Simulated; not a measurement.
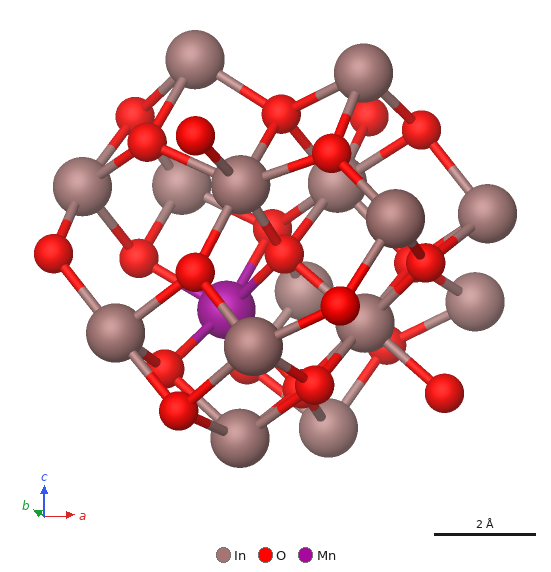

Starting structure of a defect cell of composition In$_{31}$O$_{48}$Mn (cell charge +1). Style: ball-and-stick. Shown: the atoms within 5.0 Å of the atom that moves most (axes of the cell of the calculation (origin shifted)), slightly off an axis.

Level of theory: DFT, PBEsol, PAW, plane waves.

Set-up: plane-wave cutoff 420 eV; k-point mesh 1 × 1 × 1; mesh shifted by (0.25, 0.25, 0.25); collinear spin; atoms relaxed in a fixed cell; force threshold 0.03 eV/Å; at most 80 steps.

```
CELL_PARAMETERS angstrom
10.16144 0.00000 0.00000
0.00000 10.16144 0.00000
0.00000 0.00000 10.16144
ATOMIC_POSITIONS crystal
In 0.25008 0.24861 0.25076
In 0.46854 0.99975 0.25171
In 0.03607 0.99984 0.74860
In 0.24911 0.46665 0.00101
In 0.74974 0.03290 0.00003
In 0.99860 0.24843 0.46209
In 0.99872 0.75138 0.03548
In 0.03365 0.50242 0.25130
In 0.24957 0.03365 0.50209
In 0.50084 0.25052 0.03382
In 0.74642 0.53616 0.00631
In 0.25332 0.96634 0.99613
In 0.50169 0.24800 0.53590
In 0.53606 0.99826 0.74840
In 0.96563 0.99828 0.24646
In 0.75165 0.24699 0.25395
In 0.74803 0.46662 0.50044
In 0.25068 0.53342 0.50064
In 0.00162 0.74955 0.53320
In 0.00276 0.25102 0.96508
In 0.25061 0.75076 0.25161
In 0.50192 0.75051 0.46495
In 0.24700 0.24808 0.74821
In 0.46946 0.50005 0.74940
In 0.75033 0.74873 0.75110
In 0.24967 0.75151 0.74391
In 0.74808 0.74826 0.24779
In 0.74959 0.25080 0.74829
In 0.96787 0.50184 0.75197
In 0.74658 0.96619 0.49983
In 0.50096 0.75119 0.96842
O 0.38783 0.15348 0.37955
O 0.61279 0.34666 0.38135
O 0.11152 0.15340 0.61565
O 0.38222 0.38906 0.15566
O 0.38238 0.60951 0.34373
O 0.61753 0.10812 0.15497
O 0.15682 0.38271 0.39207
O 0.34419 0.37823 0.60722
O 0.15168 0.61550 0.10977
O 0.10709 0.34683 0.11805
O 0.11848 0.10770 0.34782
O 0.34619 0.11805 0.11156
O 0.61024 0.65249 0.11984
O 0.38799 0.84854 0.11676
O 0.84461 0.88395 0.11102
O 0.65741 0.38345 0.10814
O 0.88288 0.11285 0.84430
O 0.65403 0.11766 0.61120
O 0.84360 0.11884 0.38803
O 0.37865 0.11297 0.65566
O 0.88835 0.34427 0.61817
O 0.88989 0.15481 0.12340
O 0.88314 0.38828 0.34897
O 0.88108 0.60975 0.15564
O 0.10995 0.84370 0.88065
O 0.12056 0.61051 0.65721
O 0.11760 0.39029 0.84473
O 0.10931 0.65202 0.38244
O 0.61697 0.88808 0.34243
O 0.11550 0.89286 0.15425
O 0.34882 0.88238 0.38952
O 0.15685 0.88156 0.61271
O 0.34170 0.61767 0.88972
O 0.39196 0.34133 0.87853
O 0.60956 0.15685 0.88157
O 0.15294 0.11836 0.89377
O 0.89395 0.65595 0.88248
O 0.88088 0.89085 0.65485
O 0.65377 0.88119 0.88861
O 0.60649 0.84499 0.61842
O 0.38605 0.65780 0.61760
O 0.88816 0.84531 0.38361
O 0.61816 0.60827 0.84294
O 0.61710 0.39044 0.65195
O 0.38479 0.88943 0.84434
O 0.84764 0.61847 0.60755
O 0.65360 0.61910 0.39209
O 0.84678 0.38081 0.89172
Mn 0.53298 0.50170 0.25191
```

Predict the outcome.

Answer. The energy falls by 2.390 eV per cell of the calculation in 5 geometry steps. The largest force component goes from 1.8 to 0.0058 eV/Å. O33 moves most: 0.27 Å along [−3 2 −1]. By element the largest moves are O 0.27 Å, In 0.07 Å, Mn 0.05 Å. The lattice vectors keep their values. Near-neighbour distances that change, for instance: O47–Mn80 2.275 → 2.000 Å, O33–Mn80 2.207 → 1.964 Å, O78–Mn80 2.226 → 1.999 Å, O35–Mn80 2.148 → 1.928 Å. Among the angles between lasting bonds that change: In13–O33–Mn80 124.6° → 135.7°, O33–In17–O78 80.6° → 69.9°, O33–Mn80–O44 137.3° → 147.8°.

History of the run:

| step | E − E(0), meV/atom | largest force component, eV/Å |
| --- | --- | --- |
| 0 | 0.00 | 1.8169 |
| 1 | -23.60 | 0.8483 |
| 2 | -28.73 | 0.7269 |
| 3 | -29.75 | 0.1815 |
| 4 | -29.87 | 0.0602 |
| 5 | -29.87 | 0.0058 |

After the run, drawn alike:

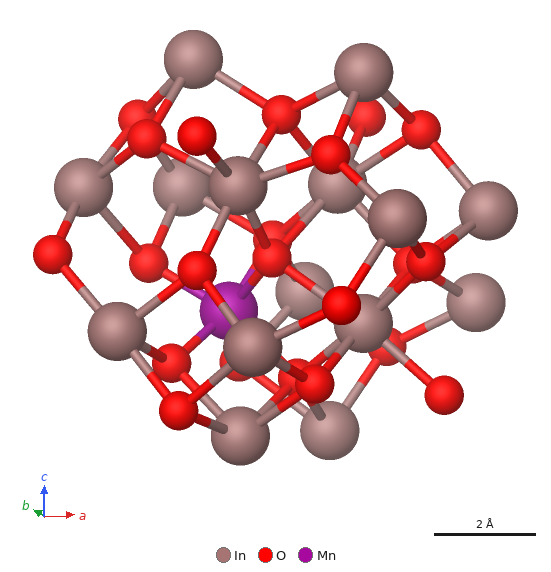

Limits of the set-up: the cell is charged, on a uniform background, and energies carry no finite-size correction.

Time and hardware: the PBEsol relaxation behind this (80 atoms in its input) took 10 s (wall time) on one NVIDIA GB200 GPU, with 8 threads of Arm Neoverse V2. The command was `dft run in.yaml --threads 8 --pin off --max-ram 118750MiB --runs-dir r --events-out ev --progress --plain --backend cuda --devices 0, --max-vram 170GiB`. The host was shared with other jobs. The program was a development build.
